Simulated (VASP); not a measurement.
# GdCd2 with PBEsol + U: from relaxation to properties, part 4 of 11

What structure does GdCd2 take at this level, and what are its properties? The start is a computed cell from the Materials Project.

VASP 6.6.1, plane waves and PAW; the level of theory is named at each step.

Still holding for the runs below: The k-mesh is coarse for a metal.

So far, moment of the cell, from the last line of the log (μB): step 2 (magnetic order: ferromagnetic) 7.59.

### 5. Magnetic order: antiferromagnetic, q = (1/2, 1/2, 0)

Level of this step: PBEsol, DFT+U (Gd f 5 eV), spin-polarised from an antiferromagnetic start; plane waves and PAW (Gd, Cd) (VASP).

Next, a pattern with opposite moments, which needs a doubled cell; q is given in the reciprocal vectors of the primitive cell.

INCAR

```
SYSTEM = GdCd2
PREC = Accurate
ENCUT = 450
EDIFF = 1E-06
NELM = 150
ISMEAR = 1
SIGMA = 0.2
LREAL = .FALSE.
ALGO = Normal
GGA = PS
NBANDS = 55
ISPIN = 2
MAGMOM = 7 -7 0 0 0 0
LDAU = .TRUE.
LDAUTYPE = 2
LDAUL = 3 -1
LDAUU = 5 0
LDAUJ = 0 0
LDAUPRINT = 1
LASPH = .TRUE.
LMAXMIX = 6
AMIX = 0.2
BMIX = 1E-04
AMIX_MAG = 0.8
BMIX_MAG = 1E-04
LORBIT = 11
LWAVE = .FALSE.
LCHARG = .FALSE.
KPAR = 8
ISIF = 2
```

POSCAR

```
GdCd2
1.0
    9.9292792096      0.0000000000      0.0000000000
    2.4823198024      4.2995040184      0.0000000000
    0.0000000000      0.0000000000      3.4808024000
Gd Cd
2 4
Direct
    0.0000000000      0.0000000000      0.0000000000
    0.5000000000      0.0000000000      0.0000000000
    0.1666666700      0.3333333300      0.5000000000
    0.6666666700      0.3333333300      0.5000000000
    0.8333333300      0.6666666700      0.5000000000
    0.3333333300      0.6666666700      0.5000000000
```

KPOINTS

```
Automatic mesh
0
Gamma
5 5 7
0 0 0
```

PAW data sets: Gd and Cd (PBE family, release 64).

The run is started by

```
$ mpirun -np 8 vasp_std
```

Output:

```text
[... set-up lines as in an earlier step ...]
 entering main loop
       N       E                     dE             d eps       ncg     rms          rms(c)
DAV:   1     0.748085063335E+03    0.74809E+03   -0.30912E+04 12540   0.671E+03
DAV:   2     0.129473221789E+03   -0.61861E+03   -0.55810E+03 13405   0.855E+02
DAV:   3    -0.328388525448E+01   -0.13276E+03   -0.12733E+03 12016   0.267E+02
DAV:   4    -0.182052268554E+02   -0.14921E+02   -0.14753E+02 14595   0.710E+01
DAV:   5    -0.205255200717E+02   -0.23203E+01   -0.23128E+01 15128   0.266E+01    0.577E+01
DAV:   6    -0.298082458023E+02   -0.92827E+01   -0.91762E+00 12432   0.679E+01    0.467E+01
DAV:   7    -0.303658933765E+02   -0.55765E+00   -0.20318E+00 14920   0.154E+01    0.431E+01
DAV:   8    -0.303808553860E+02   -0.14962E-01   -0.69398E-01 14205   0.698E+00    0.253E+01
DAV:   9    -0.303945037918E+02   -0.13648E-01   -0.12011E-01 15056   0.508E+00    0.225E+01
DAV:  10    -0.303945985705E+02   -0.94779E-04   -0.10418E-01 14677   0.213E+00    0.382E+00
DAV:  11    -0.303953162227E+02   -0.71765E-03   -0.15286E-02 14912   0.751E-01    0.244E+00
DAV:  12    -0.303955420736E+02   -0.22585E-03   -0.12397E-03 15596   0.582E-01    0.241E+00
DAV:  13    -0.303950667365E+02    0.47534E-03   -0.40310E-03 13762   0.182E+00    0.150E+00
DAV:  14    -0.303951355866E+02   -0.68850E-04   -0.15150E-03 15762   0.498E-01    0.892E-01
DAV:  15    -0.303951367436E+02   -0.11570E-05   -0.41902E-04 15373   0.465E-01    0.248E-01
DAV:  16    -0.303951503151E+02   -0.13571E-04   -0.72364E-05 13634   0.368E-02    0.223E-01
DAV:  17    -0.303951490858E+02    0.12293E-05   -0.14003E-05 12059   0.772E-02    0.171E-01
DAV:  18    -0.303951493078E+02   -0.22195E-06   -0.94992E-06 11236   0.826E-02
   1 F= -.30395149E+02 E0= -.30394619E+02  d E =-.159103E-02  mag=     0.0000
```

Elapsed: 2.1 min, on 8 MPI ranks of Intel Xeon Platinum 8259CL at 2.50GHz (Skylake/Cascade Lake), shared host; peak memory 4.2 GiB.

OUTCAR, selected parts (step 5):

```text
   k-points           NKPTS =     36   k-points in BZ     NKDIM =     36   number of bands    NBANDS=     55

   ENCUT  =  450.0 eV  33.07 Ry    5.75 a.u.  17.17  8.59  6.02*2*pi/ulx,y,z

   NELECT =      84.0000    total number of electrons

atom =   1  type =  1  l = 3

 onsite density matrix

spin component  1

  0.9898 -0.0000  0.0000  0.0000 -0.0000  0.0000  0.0000
 -0.0000  0.9902 -0.0000  0.0000 -0.0000  0.0000 -0.0000
  0.0000 -0.0000  0.9900 -0.0000  0.0000 -0.0000  0.0000
  0.0000  0.0000 -0.0000  0.9893 -0.0000 -0.0000  0.0000
 -0.0000 -0.0000  0.0000 -0.0000  0.9900 -0.0000  0.0000
  0.0000  0.0000 -0.0000 -0.0000 -0.0000  0.9902 -0.0000
  0.0000 -0.0000  0.0000  0.0000  0.0000 -0.0000  0.9904

spin component  2

  0.0013 -0.0000  0.0000 -0.0000 -0.0000 -0.0000  0.0000
 -0.0000  0.0032  0.0000 -0.0000  0.0000 -0.0002  0.0000
  0.0000  0.0000  0.0022  0.0000 -0.0000  0.0000  0.0000
 -0.0000 -0.0000  0.0000  0.0014  0.0000  0.0000 -0.0000
 -0.0000  0.0000 -0.0000  0.0000  0.0022  0.0000  0.0000
 -0.0000 -0.0002  0.0000  0.0000  0.0000  0.0030  0.0000
  0.0000  0.0000  0.0000 -0.0000  0.0000  0.0000  0.0022

 occupancies and eigenvectors

  o =  0.0013  v =  0.0000  0.0000  0.0000  0.0000  0.0000  0.0000  0.0000  0.9998  0.0000 -0.0104  0.0000  0.0180  0.0000  0.0000      0.0000  0.0000  0.0000  0.0000  0.0000  0.0000  0.0000  0.0000  0.0000  0.0000  0.0000  0.0000  0.0000  0.0000
  o =  0.0014  v =  0.0000  0.0000  0.0000  0.0000  0.0000  0.0000  0.0000 -0.0000  0.0230 -0.0000  0.9996 -0.0000 -0.0133  0.0000      0.0000  0.0000  0.0000  0.0000  0.0000  0.0000  0.0000  0.0000  0.0000  0.0000  0.0000  0.0000  0.0000  0.0000
  o =  0.0022  v =  0.0000  0.0000  0.0000  0.0000  0.0000  0.0000  0.0000  0.0000 -0.0000 -0.4620 -0.0000 -0.2667 -0.0000  0.8458      0.0000  0.0000  0.0000  0.0000  0.0000  0.0000  0.0000  0.0000  0.0000  0.0000  0.0000  0.0000  0.0000  0.0000
  o =  0.0022  v =  0.0000  0.0000  0.0000  0.0000  0.0000  0.0000  0.0000  0.0207  0.0000  0.4999 -0.0000 -0.8658  0.0000 -0.0000      0.0000  0.0000  0.0000  0.0000  0.0000  0.0000  0.0000  0.0000  0.0000  0.0000  0.0000  0.0000  0.0000  0.0000
  o =  0.0022  v =  0.0000  0.0000  0.0000  0.0000  0.0000  0.0000  0.0000 -0.0000  0.0000 -0.7325  0.0000 -0.4229  0.0000 -0.5335      0.0000  0.0000  0.0000  0.0000  0.0000  0.0000  0.0000  0.0000  0.0000  0.0000  0.0000  0.0000  0.0000  0.0000
  o =  0.0029  v =  0.0000  0.0000  0.0000  0.0000  0.0000  0.0000  0.0000 -0.0000  0.5000  0.0000  0.0000  0.0000  0.8660  0.0000      0.0000  0.0000  0.0000  0.0000  0.0000  0.0000  0.0000  0.0000  0.0000  0.0000  0.0000  0.0000  0.0000  0.0000
  o =  0.0033  v =  0.0000  0.0000  0.0000  0.0000  0.0000  0.0000  0.0000  0.0000 -0.8657 -0.0000  0.0266 -0.0000  0.4998 -0.0000      0.0000  0.0000  0.0000  0.0000  0.0000  0.0000  0.0000  0.0000  0.0000  0.0000  0.0000  0.0000  0.0000  0.0000
  o =  0.9893  v = -0.0000  0.0151  0.0000 -0.9998  0.0000 -0.0087 -0.0000  0.0000  0.0000  0.0000  0.0000  0.0000  0.0000  0.0000      0.0000  0.0000  0.0000  0.0000  0.0000  0.0000  0.0000  0.0000  0.0000  0.0000  0.0000  0.0000  0.0000  0.0000
  o =  0.9898  v =  0.9994 -0.0000 -0.0169 -0.0000  0.0293  0.0000  0.0000  0.0000  0.0000  0.0000  0.0000  0.0000  0.0000  0.0000      0.0000  0.0000  0.0000  0.0000  0.0000  0.0000  0.0000  0.0000  0.0000  0.0000  0.0000  0.0000  0.0000  0.0000
  o =  0.9900  v =  0.0339  0.0000  0.4997  0.0000 -0.8655 -0.0000  0.0000  0.0000  0.0000  0.0000  0.0000  0.0000  0.0000  0.0000      0.0000  0.0000  0.0000  0.0000  0.0000  0.0000  0.0000  0.0000  0.0000  0.0000  0.0000  0.0000  0.0000  0.0000
  o =  0.9901  v = -0.0000 -0.0000 -0.8647 -0.0000 -0.4992  0.0000  0.0552  0.0000  0.0000  0.0000  0.0000  0.0000  0.0000  0.0000      0.0000  0.0000  0.0000  0.0000  0.0000  0.0000  0.0000  0.0000  0.0000  0.0000  0.0000  0.0000  0.0000  0.0000
[...]
o =  0.0033  v =  0.0000 -0.8657  0.0000  0.0266  0.0000  0.4998  0.0000  0.0000  0.0000  0.0000  0.0000  0.0000  0.0000  0.0000      0.0000  0.0000  0.0000  0.0000  0.0000  0.0000  0.0000  0.0000  0.0000  0.0000  0.0000  0.0000  0.0000  0.0000
  o =  0.9893  v =  0.0000  0.0000  0.0000  0.0000  0.0000  0.0000  0.0000  0.0000  0.0151 -0.0000 -0.9998 -0.0000 -0.0087  0.0000      0.0000  0.0000  0.0000  0.0000  0.0000  0.0000  0.0000  0.0000  0.0000  0.0000  0.0000  0.0000  0.0000  0.0000
  o =  0.9898  v =  0.0000  0.0000  0.0000  0.0000  0.0000  0.0000  0.0000  0.9994  0.0000 -0.0169  0.0000  0.0293 -0.0000  0.0000      0.0000  0.0000  0.0000  0.0000  0.0000  0.0000  0.0000  0.0000  0.0000  0.0000  0.0000  0.0000  0.0000  0.0000
  o =  0.9900  v =  0.0000  0.0000  0.0000  0.0000  0.0000  0.0000  0.0000  0.0339 -0.0000  0.4997 -0.0000 -0.8655  0.0000  0.0000      0.0000  0.0000  0.0000  0.0000  0.0000  0.0000  0.0000  0.0000  0.0000  0.0000  0.0000  0.0000  0.0000  0.0000
  o =  0.9901  v =  0.0000  0.0000  0.0000  0.0000  0.0000  0.0000  0.0000 -0.0000 -0.0000 -0.8647  0.0000 -0.4992  0.0000  0.0552      0.0000  0.0000  0.0000  0.0000  0.0000  0.0000  0.0000  0.0000  0.0000  0.0000  0.0000  0.0000  0.0000  0.0000
  o =  0.9901  v =  0.0000  0.0000  0.0000  0.0000  0.0000  0.0000  0.0000 -0.0000 -0.8659 -0.0000 -0.0174  0.0000  0.4999 -0.0000      0.0000  0.0000  0.0000  0.0000  0.0000  0.0000  0.0000  0.0000  0.0000  0.0000  0.0000  0.0000  0.0000  0.0000
  o =  0.9902  v =  0.0000  0.0000  0.0000  0.0000  0.0000  0.0000  0.0000  0.0000  0.5000  0.0000  0.0000 -0.0000  0.8660  0.0000      0.0000  0.0000  0.0000  0.0000  0.0000  0.0000  0.0000  0.0000  0.0000  0.0000  0.0000  0.0000  0.0000  0.0000
  o =  0.9904  v =  0.0000  0.0000  0.0000  0.0000  0.0000  0.0000  0.0000 -0.0000  0.0000 -0.0478 -0.0000 -0.0276  0.0000 -0.9985      0.0000  0.0000  0.0000  0.0000  0.0000  0.0000  0.0000  0.0000  0.0000  0.0000  0.0000  0.0000  0.0000  0.0000

 E-fermi :   2.7389

 spin component 1
 k-point     1 :       0.0000    0.0000    0.0000
  band No.  band energies     occupation
    ...
     38      -2.1393      1.00000
     39       1.7306      1.00000
     40       1.8163      1.00000
     41       1.8929      1.00000
     42       2.4474      1.02952
     43       2.8661      0.06435
     44       3.8840     -0.00000
     45       4.4819     -0.00000
     46       4.7921     -0.00000
     47       5.0495     -0.00000
    ...

 k-point     2 :       0.2000    0.0000    0.0000
  band No.  band energies     occupation
    ...
     38      -1.2679      1.00000
     39       1.3753      1.00000
     40       1.8332      1.00000
     41       1.8546      1.00000
     42       2.3690      1.01261
     43       2.8996      0.00905
     44       4.3564     -0.00000
     45       4.5293     -0.00000
     46       4.8815     -0.00000
     47       5.0624     -0.00000
    ...

  Total       -2.4089463     -2.3263384     -2.1474629      0.0715405     -0.0000000     -0.0000000
  in kB      -25.9730079    -25.0823385    -23.1537213      0.7713423     -0.0000000     -0.0000000
  external PRESSURE =     -24.7363559 kB  Pullay stress =       0.0000000 kB

 POSITION                                       TOTAL-FORCE (eV/Angst)
 -----------------------------------------------------------------------------------
      0.00000      0.00000      0.00000        -0.000000      0.000000      0.000000
      4.96464      0.00000      0.00000        -0.000000      0.000000      0.000000
      2.48232      1.43317      1.74040         0.002838     -0.001639     -0.000000
      7.44696      1.43317      1.74040         0.002838     -0.001639     -0.000000
      9.92928      2.86634      1.74040        -0.002838      0.001639     -0.000000
      4.96464      2.86634      1.74040        -0.002838      0.001639     -0.000000
 -----------------------------------------------------------------------------------
    total drift:                                0.000000      0.000000     -0.000000

  FREE ENERGIE OF THE ION-ELECTRON SYSTEM (eV)
  ---------------------------------------------------
  free  energy   TOTEN  =       -30.3951493078 eV

  energy  without entropy=      -30.3935582734  energy(sigma->0) =      -30.39461896

 magnetization (x)
# of ion       s       p       d       f       tot
--------------------------------------------------
    1        0.004  -0.069   0.190   6.910   7.035
    2       -0.004   0.069  -0.190  -6.910  -7.035
    3       -0.001   0.004   0.002   0.000   0.004
    4        0.001  -0.004  -0.002   0.000  -0.004
    5       -0.001   0.004   0.002   0.000   0.004
    6        0.001  -0.004  -0.002   0.000  -0.004
--------------------------------------------------
tot          0.000   0.000   0.000   0.000   0.000

[... 1 part as in an earlier step ...]

[... 14 further parts left out ...]
```

Numbers from this step:

- irreducible k-points: 36
- free energy (TOTEN): -30.40 eV
- energy at zero smearing: -30.39 eV
- Fermi energy: 2.739 eV
- pressure: -2.474 GPa

Spin moment in the PAW sphere by atom:

```csv
atom,spin moment in the PAW sphere (μB)
Gd1,7.04
Gd2,-7.04
Cd3,0.00
Cd4,0.00
Cd5,0.00
Cd6,0.00
```

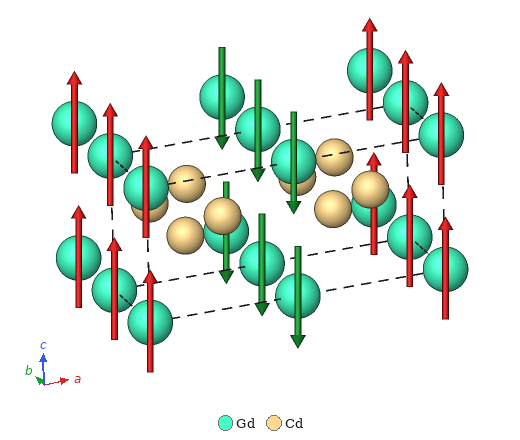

Spin moment in the PAW sphere as arrows, the longest 7.04 μB. Up and down stand for the sign. Arrows give size and sign along the axis of quantisation, drawn up and down the page. The two directions have two colours. 1×2×1 cells are drawn. Some periodic images of atoms are drawn too.

The energy lies -0.7 meV an atom from the first pattern. The run ends antiferromagnetic with a largest moment of 7.04 μB, and the mesh shows no gap.

### 6. The orders side by side

This step: collinear orders at PBEsol, DFT+U (Gd f 5 eV); plane waves and PAW (VASP 6.6.1).

Derived from the runs above.

Patterns, by row:

```
                                 start  atoms  energy less that of the first (meV/atom)  largest site moment (μB)          end state
                         ferromagnetic      3                                         0                      7.04      ferromagnetic
    antiferromagnetic, q = (0, 0, 1/2)      6                                      10.1                      6.96  antiferromagnetic
antiferromagnetic, q = (1/2, 1/2, 1/2)      6                                       7.4                      6.98  antiferromagnetic
  antiferromagnetic, q = (1/2, 1/2, 0)      6                                      -0.7                      7.04  antiferromagnetic
```

The session goes on in this state: ferromagnetic. It is not the lowest: another run lies 0.71 meV an atom lower. Differences this small don't decide the order on unrelaxed cells.

[end of part 4 of 11]

[Lines on the potential files, build, host, timing and source positions are cut from VASP's logs without a mark.]

[Logs are printed without paths, hosts, clocks, repeated set-up lines and the standing remarks that a program may print on its own settings, such as how far it seeks lower states.]

[Hosts, paths, dates, database ids (printed as entryN), source tags and the programs' standing remarks are cut or masked in the printed files.]

[A measured line is paired with the nearest computed mode of its activity, which favours agreement.]

[In band tables of VASP the shares of atoms and orbitals are scaled to a sum of 1 inside the atoms' spheres.]
